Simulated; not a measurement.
# Rb2PCl4 (element-swapped structure): how the settings move a single-point run

Question: which choices in the input matter for Rb2PCl4 (element-swapped structure)?

Method: reference: DFT PBE, plane waves, PAW, scalar-relativistic, no spin polarisation.

## Step 1: The system as given

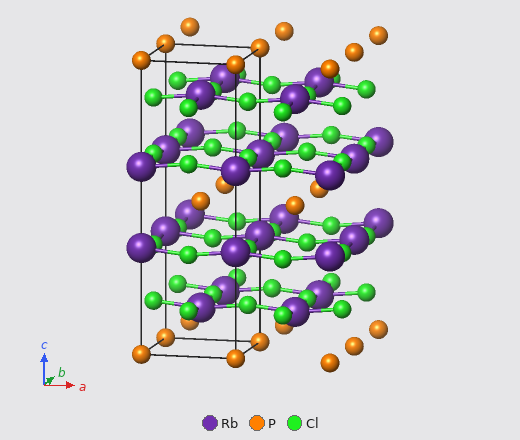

The starting structure, seen slightly off an axis (rubidium purple, phosphorus orange, chlorine green). 2×2×1 cells are drawn. Atoms on the faces are drawn again on the opposite ones. The cell drawn here is the conventional one.

As a file:

```cif
data_structure
_symmetry_space_group_name_H-M 'P 1'
_symmetry_Int_Tables_number 1
_cell_length_a 5.1419
_cell_length_b 5.1419
_cell_length_c 8.6824
_cell_angle_alpha 72.776
_cell_angle_beta 72.776
_cell_angle_gamma 90.000
_cell_volume 208.46
loop_
_atom_site_label
_atom_site_type_symbol
_atom_site_fract_x
_atom_site_fract_y
_atom_site_fract_z
_atom_site_occupancy
Rb1 Rb 0.36200 0.36200 0.27600 1
Rb2 Rb 0.63800 0.63800 0.72400 1
P1 P 0.00000 0.00000 0.00000 1
Cl1 Cl 0.65440 0.15440 0.69120 1
Cl2 Cl 0.15440 0.65440 0.69120 1
Cl3 Cl 0.34560 0.84560 0.30880 1
Cl4 Cl 0.84560 0.34560 0.30880 1
```

## Step 2: The reference run

File input.yaml:

```yaml
crystal:
  lattice:
    - [0.0, 5.141948, 0.0]
    - [5.141948, 0.0, 0.0]
    - [2.570974, 2.570974, -7.884421]
  atoms:
    - { symbol: Rb, position: [0.362, 0.362, 0.276] }
    - { symbol: Rb, position: [0.638, 0.638, 0.724] }
    - { symbol: P, position: [0.0, 0.0, 0.0] }
    - { symbol: Cl, position: [0.6544, 0.1544, 0.6912] }
    - { symbol: Cl, position: [0.1544, 0.6544, 0.6912] }
    - { symbol: Cl, position: [0.3456, 0.8456, 0.3088] }
    - { symbol: Cl, position: [0.8456, 0.3456, 0.3088] }
  symmetry: { tolerance: 0.0003 }
kpoints:
  mp_grid: { grid: [4, 4, 4], shift: [0, 0, 0] }
magnetization:
  spin_polarized: false
scf:
  occupations: { method: fermi_dirac }
hamiltonian:
  pseudopotentials: { kind: paw }
  xc: pbe
basis:
  ecutwfc: 420
output:
  forces: true
  stress: true
  eigenvalues: true
```

Run with:

```sh
> dft run input.yaml --threads 1 --pin off --max-ram 2560MiB --backend cpu --events-out ev --progress --plain --runs-dir out
```

Log, shortened:

```text
Warning: RAYON_NUM_THREADS=1 ignored (pool sized by the plan → 1); use --threads N
[...]
Pseudopotentials: kind: paw
Pseudopotential: Rb, paw, valence charge 9, recommended cutoff 420 eV (normal), Rb.paw
Pseudopotential: P, paw, valence charge 5, recommended cutoff 420 eV (normal), P.paw
Pseudopotential: Cl, paw, valence charge 7, recommended cutoff 420 eV (normal), Cl.paw
Functional definition: PBE
[...]
Crystal: 7 atoms, lattice volume = 208.461 Å³
Basis set: ecut = 420 eV, 4083 PW (Γ), exchange–correlation on 72×72×120 points (8 copies of the dense FFT grid, shifted against one another)
Bands: 33, of which v1, the nominal top of the filled ones, is band 26 counted from 1 (25 counted from 0)
Symmetry: 16 space group operations
Space group: I4/mmm (ITA 139), of the structure as read, at distance tolerance 1.8e-3 Å
k-points: 13 of 64
[...]
SCF iter   1: F=—  HF=-11606.717178 eV  |F-HF|=—  |Δ(HF+E_count)|=         —  Δρ=5.34e-3  dr2=8.97e-2  ethr=1.77e-3  ⟨swp⟩=9.7  Hψ=2393  notcnv=0  defer=5
[...]
SCF iter   9: F=-11606.702351 eV  HF=-11606.702351 eV  |F-HF|=2.05e-9  |Δ(HF+E_count)|=   1.34e-8  Δρ=1.56e-6  dr2=7.97e-9  ethr=1.96e-10  ⟨swp⟩=11.8  Hψ=2113  notcnv=0
[...]
SCF converged after 9 iterations
Free energy (F): -11606.702351 eV
[...]
E sigma→0 (E₀):  -11606.520061 eV
Entropy (-TS):   -0.364579 eV (-52.083 meV/atom)
Fermi energy:    2.489600 eV
[...]
--- Forces (eV/Å), atoms counted from 1 ---
  atom   1  Rb     0.00000000     0.00000000     0.73493293
  atom   2  Rb     0.00000000     0.00000000    -0.73493293
  atom   3  P     -0.00000000    -0.00000000     0.00000000
  atom   4  Cl     0.00000000     0.00000000    -0.35413717
  atom   5  Cl     0.00000000    -0.00000000    -0.35413717
  atom   6  Cl     0.00000000    -0.00000000     0.35413717
  atom   7  Cl     0.00000000    -0.00000000     0.35413717
[...]
--- Stress (GPa, compression-positive) ---
       18.441884       0.000000       0.000000
        0.000000      18.441884       0.000000
        0.000000       0.000000      -1.883409
  P = ⅓ Tr σ = 11.6668 GPa (116.668 kbar)
--- Band table (eV; the first three rows and the last of 13) ---
[...]
```

Run time: 3.5 s. Hardware: 1 thread of Intel Xeon 6975P-C (Granite Rapids), shared host; peak memory 0.48 GiB.

## Step 3: Changing settings: mp_grid.grid [3, 3, 3], mp_grid.shift [0.5, 0.5, 0.5]

input.yaml, as its differences from that of step 2:

```diff
@@ -15,3 +15,3 @@
 kpoints:
-  mp_grid: { grid: [4, 4, 4], shift: [0, 0, 0] }
+  mp_grid: { grid: [3, 3, 3], shift: [0.5, 0.5, 0.5] }
 magnetization:
```

Run with:

```sh
> dft run input.yaml --threads 1 --pin off --max-ram 2560MiB --backend cpu --events-out ev --progress --plain --runs-dir out
```

Log:

```text
Warning: crystal.symmetry: narrowed to the stabiliser of the k-point mesh — unitary ops 16 → 8; excluded 8 operations that carry a point of the 3×3×3 mesh (shift [0.5, 0.5, 0.5]) off the mesh (the run samples exactly the mesh kpoints.mp_grid names, as under crystal.symmetry.detect: false, and its converged state has the mesh's symmetry, not the crystal's; ε∞, the Born charges and the force constants of a linear response (`dielectric:` by the response, `phonons.method: dfpt`) are averaged over those of the crystal's operations that the state keeps within a tolerance, where `mesh_tensors`, `unaveraged_element` or `gamma_mean_max_change_ev_ang2` stands beside them; a row that `dielectric.field_direction` solves alone is averaged likewise, with nothing beside; a Γ-centred mesh of equal divisions is mapped onto itself by every operation and keeps the whole group, as does a half-shifted one under kpoints.further_shifts: images)
Warning: RAYON_NUM_THREADS=1 ignored (pool sized by the plan → 1); use --threads N
Engine: dft, x86_64-unknown-linux-gnu
Pseudopotentials: kind: paw
Pseudopotential: Rb, paw, valence charge 9, recommended cutoff 420 eV (normal), Rb.paw
Pseudopotential: P, paw, valence charge 5, recommended cutoff 420 eV (normal), P.paw
Pseudopotential: Cl, paw, valence charge 7, recommended cutoff 420 eV (normal), Cl.paw
Functional definition: PBE
  parameter kappa = 0.804
  parameter beta = 0.06672455060314922
  exchange = pbe_x(kappa = kappa, mu = beta*pi^2/3)
  correlation = pbe_c(beta = beta)
Crystal: 7 atoms, lattice volume = 208.461 Å³
Basis set: ecut = 420 eV, 4083 PW (Γ), exchange–correlation on 72×72×120 points (8 copies of the dense FFT grid, shifted against one another)
Bands: 33, of which v1, the nominal top of the filled ones, is band 26 counted from 1 (25 counted from 0)
Symmetry: 8 space group operations
k-points: 8 of 27
Non-local potential: Rb, projectors of the file, l = 0: 3, l = 1: 2, l = 2: 2
Non-local potential: P, projectors of the file, l = 0: 2, l = 1: 2, l = 2: 2
Non-local potential: Cl, projectors of the file, l = 0: 2, l = 1: 2, l = 2: 2
PAW form: soft (Blöchl's): semilocal exchange-correlation on the pseudo side does not see the compensation charge
PAW one-centre angular grid: Rb, 110 points (default); XC on 64 Gauss nodes
PAW one-centre angular grid: P, 110 points (default); XC on 64 Gauss nodes
PAW one-centre angular grid: Cl, 110 points (default); XC on 64 Gauss nodes
Initial density: superposition of atomic densities (neutral atoms: chi_scale 0, normalization atom), corrected by the library's trained network
Initial wavefunctions: pseudopotential atomic-orbital guess
Functional: x = pbe(κ = 0.804, μ = 0.2195149727645171), c = pbe(β = 0.06672455060314922)
SCF iter   1: F=—  HF=-11606.638722 eV  |F-HF|=—  |Δ(HF+E_count)|=         —  Δρ=1.04e-2  dr2=5.61e-1  ethr=1.77e-3  ⟨swp⟩=8.8  Hψ=1455  notcnv=0  defer=3
preconditioner: auto → LDOS  [metal: Δε(μ)=0.020 eV  Ē_g=10.384 eV  σ=0.100 eV  W_gap=0.05  n_scr=32 (ndim 8)  ℏωp=17.6 eV  f_vac=0.088  D(μ)=6.85/eV (n_scr^D=50)  β→1.0]
SCF iter   2: F=—  HF=-11606.590138 eV  |F-HF|=—  |Δ(HF+E_count)|=   4.86e-2  Δρ=9.12e-3  dr2=4.53e-1  ethr=1.10e-3  ⟨swp⟩=4.0  Hψ=582  notcnv=0  defer=8
SCF iter   3: F=—  HF=-11606.559718 eV  |F-HF|=—  |Δ(HF+E_count)|=   3.04e-2  Δρ=2.17e-3  dr2=3.85e-2  ethr=8.89e-4  ⟨swp⟩=1.4  Hψ=262  notcnv=0  defer=8
SCF iter   4: F=—  HF=-11606.558077 eV  |F-HF|=—  |Δ(HF+E_count)|=   1.64e-3  Δρ=1.10e-3  dr2=8.87e-3  ethr=7.55e-5  ⟨swp⟩=1.0  Hψ=301  notcnv=0  defer=8
SCF iter   5: F=—  HF=-11606.557265 eV  |F-HF|=—  |Δ(HF+E_count)|=   8.12e-4  Δρ=1.26e-4  dr2=7.46e-5  ethr=1.74e-5  ⟨swp⟩=2.0  Hψ=338  notcnv=0  defer=8
SCF iter   6: F=—  HF=-11606.557294 eV  |F-HF|=—  |Δ(HF+E_count)|=   2.93e-5  Δρ=6.57e-5  dr2=2.43e-5  ethr=1.46e-7  ⟨swp⟩=2.0  Hψ=437  notcnv=0  defer=8
SCF iter   7: F=—  HF=-11606.557295 eV  |F-HF|=—  |Δ(HF+E_count)|=   2.93e-7  Δρ=1.87e-5  dr2=2.18e-6  ethr=4.76e-8  ⟨swp⟩=1.4  Hψ=263  notcnv=0  defer=8
SCF iter   8: F=-11606.557295 eV  HF=-11606.557295 eV  |F-HF|=2.58e-8  |Δ(HF+E_count)|=   4.98e-8  Δρ=5.08e-6  dr2=7.22e-8  ethr=1.96e-10  ⟨swp⟩=11.0  Hψ=1604  notcnv=0
SCF 1 converged in 8 iterations: F = -11606.557295 eV  dr2 = 7.22e-8
SCF converged after 8 iterations
Free energy (F): -11606.557295 eV
Harris-Foulkes:  -11606.557295 eV  (|F-HF|=2.58e-8)
Internal energy: -11606.249497 eV  (E = F + TS)
E sigma→0 (E₀):  -11606.403396 eV
Entropy (-TS):   -0.307798 eV (-43.971 meV/atom)
Fermi energy:    2.303556 eV
--- Per-component energies (eV) ---
  E_band       = -240.708681
  E_kinetic    = 1112.873857
  E_local      = -2468.702334  (includes V_loc(G=0)·N_el)
  E_nonlocal   = 498.906419
  E_hartree    = 754.544626
  E_xc         = -752.419424
  E_vxc        = -824.264146  (∫ρ·V_xc dr)
  E_paw        = -8442.368757  (= ΣΔE_a)
  E_vpaw       = -68.605732  (= ΣTr[D̂ρ^β])
  E_aug_tail   = 0.000366  (compensation charges beyond the density's cutoff)
  E_ewald      = -2309.084251
  E_smearing   = -0.307798  (= −TS)
  E_closure    = 0.000000  (closes the sum)
  Σ components = -11606.557295   (vs F -11606.557295, Δ=0.00e0)
--- Forces (eV/Å), atoms counted from 1 ---
  atom   1  Rb     0.00000000     0.00000000     0.97065419
  atom   2  Rb     0.00000000     0.00000000    -0.97065419
  atom   3  P     -0.00000000    -0.00000000     0.00000000
  atom   4  Cl     0.00000000    -0.00000000    -0.22156086
  atom   5  Cl     0.00000000     0.00000000    -0.22156086
  atom   6  Cl     0.00000000    -0.00000000     0.22156086
  atom   7  Cl     0.00000000     0.00000000     0.22156086
  max |Σ_I F_I| component: 5.55e-17 eV/Å
--- Stress (GPa, compression-positive) ---
       20.133405      -0.002044       0.000000
       -0.002044      20.133405       0.000000
        0.000000       0.000000      -3.062751
  P = ⅓ Tr σ = 12.4014 GPa (124.014 kbar)
--- Band table (eV; the first three rows and the last of 8) ---
  k-point 0: bands = ["-21.6647", "-21.6544", "-11.5403", "-11.4469", "-11.1624", "-11.1106", "-6.8293", "-6.4025", "-6.3980", "-6.3830", "-6.3491", "-5.9516", "-5.8380", "-0.2620", "-0.0080", "0.2992", "0.4643", "0.7403", "0.9817", "1.1100", "1.3749", "1.8678", "1.9367", "2.0054", "2.0255", "2.3002", "2.6030", "2.7444", "7.6248", "9.2399", "9.4400", "9.4424", "9.7829"]
  k-point 1: bands = ["-21.6622", "-21.6570", "-11.5293", "-11.4517", "-11.1767", "-11.1049", "-6.8123", "-6.4089", "-6.3953", "-6.3929", "-6.3393", "-5.9329", "-5.8622", "-0.3170", "-0.1439", "0.3333", "0.3735", "0.7578", "1.0472", "1.2929", "1.5762", "1.9277", "1.9805", "1.9875", "2.0211", "2.3029", "2.4265", "2.5742", "7.8812", "9.0791", "9.3131", "9.7266", "9.8165"]
  k-point 2: bands = ["-21.6494", "-21.6439", "-11.7387", "-11.7282", "-11.2421", "-11.2356", "-6.7817", "-6.3750", "-6.3610", "-5.9786", "-5.8616", "-5.1660", "-5.1595", "-0.3756", "-0.2501", "-0.1073", "0.0966", "0.2336", "0.3056", "0.9565", "1.0565", "1.1463", "1.4498", "1.9546", "1.9773", "2.3748", "2.5240", "2.7622", "8.4018", "9.2788", "9.4333", "9.9026", "10.4763"]
  k-point 7: bands = ["-21.6364", "-21.6310", "-11.8256", "-11.8172", "-11.4935", "-11.4832", "-6.7866", "-5.9833", "-5.8710", "-5.1820", "-5.1722", "-5.1232", "-5.1138", "-0.6776", "-0.5272", "-0.2425", "-0.1901", "0.1937", "0.2279", "0.3368", "0.3436", "0.6311", "1.5238", "1.6305", "1.6445", "2.1564", "2.5856", "2.7536", "8.0191", "9.9424", "10.0926", "10.6112", "10.6960"]
```

It took 2.3 s on 1 thread of Intel Xeon 6975P-C (Granite Rapids), shared host; peak memory 0.47 GiB.

Changing the k-point mesh moves the energy by +20.7 meV/atom, and the pressure goes from 11.7 to 12.4 GPa and the largest force goes from 0.73 to 0.97 eV/Å. The energy is not variational in the mesh, so the sign tells nothing. Cost: 8 SCF cycles against 9, 2.3 s against 3.5 s. The variant is not converged in its settings.

## Step 4: Changed: symmetry.detect false, eigensolver.kind davidson, xc_grid 4, basis.precision f64, tolerance left out

input.yaml, as its differences from that of step 2:

```diff
@@ -13,3 +13,3 @@
     - { symbol: Cl, position: [0.8456, 0.3456, 0.3088] }
-  symmetry: { tolerance: 0.0003 }
+  symmetry: { detect: false }
 kpoints:
@@ -20,2 +20,3 @@
   occupations: { method: fermi_dirac }
+  eigensolver: { kind: davidson }
 hamiltonian:
@@ -25,2 +26,4 @@
   ecutwfc: 420
+  xc_grid: 4
+  precision: f64
 output:
```

Run with:

```sh
> dft run input.yaml --threads 1 --pin off --max-ram 2560MiB --backend cpu --events-out ev --progress --plain --runs-dir out
```

Log, shortened:

```text
Warning: RAYON_NUM_THREADS=1 ignored (pool sized by the plan → 1); use --threads N
[...]
Pseudopotentials: kind: paw
Pseudopotential: Rb, paw, valence charge 9, recommended cutoff 420 eV (normal), Rb.paw
Pseudopotential: P, paw, valence charge 5, recommended cutoff 420 eV (normal), P.paw
Pseudopotential: Cl, paw, valence charge 7, recommended cutoff 420 eV (normal), Cl.paw
Functional definition: PBE
[...]
Crystal: 7 atoms, lattice volume = 208.461 Å³
Basis set: ecut = 420 eV, 4083 PW (Γ), exchange–correlation on 144×144×240 points (64 copies of the dense FFT grid, shifted against one another)
Bands: 33, of which v1, the nominal top of the filled ones, is band 26 counted from 1 (25 counted from 0)
Symmetry: 1 space group operations
k-points: 36 of 64 (time reversal used)
[...]
SCF converged after 9 iterations
Free energy (F): -11606.702352 eV
[...]
E sigma→0 (E₀):  -11606.520062 eV
Entropy (-TS):   -0.364579 eV (-52.083 meV/atom)
Fermi energy:    2.489609 eV
[...]
--- Forces (eV/Å), atoms counted from 1 ---
  atom   1  Rb     0.00000070     0.00000030     0.73488727
  atom   2  Rb    -0.00000033    -0.00000045    -0.73488710
  atom   3  P     -0.00000005     0.00000002     0.00000004
  atom   4  Cl    -0.00000019    -0.00000037    -0.35415689
  atom   5  Cl    -0.00000039    -0.00000020    -0.35415940
  atom   6  Cl     0.00000032     0.00000039     0.35415665
  atom   7  Cl     0.00000025     0.00000015     0.35415939
[...]
--- Stress (GPa, compression-positive) ---
       18.441900      -0.000021       0.000000
       -0.000021      18.441910       0.000000
        0.000000       0.000000      -1.883376
  P = ⅓ Tr σ = 11.6668 GPa (116.668 kbar)
--- Band table (eV; the first three rows and the last of 36) ---
[...]
```

Wall time 19 s (1 thread of Intel Xeon 6975P-C (Granite Rapids), shared host); peak memory 0.67 GiB.

Changing the use of symmetry, solver, numerical grids and arithmetic precision leaves the energy as it was (0.0 meV/atom). Cost: 19 s against 3.5 s.

## Step 5: Variant: mp_grid.grid [5, 5, 5]

input.yaml, as its differences from that of step 2:

```diff
@@ -15,3 +15,3 @@
 kpoints:
-  mp_grid: { grid: [4, 4, 4], shift: [0, 0, 0] }
+  mp_grid: { grid: [5, 5, 5], shift: [0, 0, 0] }
 magnetization:
```

Run with:

```sh
> dft run input.yaml --threads 1 --pin off --max-ram 2560MiB --backend cpu --events-out ev --progress --plain --runs-dir out
```

Log, shortened:

```text
Warning: RAYON_NUM_THREADS=1 ignored (pool sized by the plan → 1); use --threads N
[...]
Pseudopotentials: kind: paw
Pseudopotential: Rb, paw, valence charge 9, recommended cutoff 420 eV (normal), Rb.paw
Pseudopotential: P, paw, valence charge 5, recommended cutoff 420 eV (normal), P.paw
Pseudopotential: Cl, paw, valence charge 7, recommended cutoff 420 eV (normal), Cl.paw
Functional definition: PBE
[...]
Crystal: 7 atoms, lattice volume = 208.461 Å³
Basis set: ecut = 420 eV, 4083 PW (Γ), exchange–correlation on 72×72×120 points (8 copies of the dense FFT grid, shifted against one another)
Bands: 33, of which v1, the nominal top of the filled ones, is band 26 counted from 1 (25 counted from 0)
Symmetry: 16 space group operations
Space group: I4/mmm (ITA 139), of the structure as read, at distance tolerance 1.8e-3 Å
k-points: 18 of 125
[...]
SCF iter   9: F=-11606.687213 eV  HF=-11606.687213 eV  |F-HF|=1.42e-10  |Δ(HF+E_count)|=   2.32e-8  Δρ=1.02e-6  dr2=2.83e-9  ethr=1.96e-10  ⟨swp⟩=4.0  Hψ=1947  notcnv=0
[...]
SCF converged after 9 iterations
Free energy (F): -11606.687213 eV
[...]
E sigma→0 (E₀):  -11606.512438 eV
Entropy (-TS):   -0.349550 eV (-49.936 meV/atom)
Fermi energy:    2.472884 eV
[...]
--- Forces (eV/Å), atoms counted from 1 ---
  atom   1  Rb     0.00000000    -0.00000000     0.74748827
  atom   2  Rb     0.00000000    -0.00000000    -0.74748827
  atom   3  P     -0.00000000     0.00000000     0.00000000
  atom   4  Cl     0.00000000    -0.00000000    -0.34998680
  atom   5  Cl     0.00000000     0.00000000    -0.34998680
  atom   6  Cl     0.00000000    -0.00000000     0.34998680
  atom   7  Cl     0.00000000     0.00000000     0.34998680
[...]
--- Stress (GPa, compression-positive) ---
       18.563388       0.000000       0.000000
        0.000000      18.563388       0.000000
        0.000000       0.000000      -1.972236
  P = ⅓ Tr σ = 11.7182 GPa (117.182 kbar)
--- Band table (eV; the first three rows and the last of 18) ---
[...]
```

Run time: 4.4 s. Hardware: 1 thread of Intel Xeon 6975P-C (Granite Rapids), shared host; peak memory 0.51 GiB.

Changing the k-point mesh moves the energy by +2.2 meV/atom. The energy is not variational in the mesh, so the sign tells nothing.

[end of part 1 of 2]
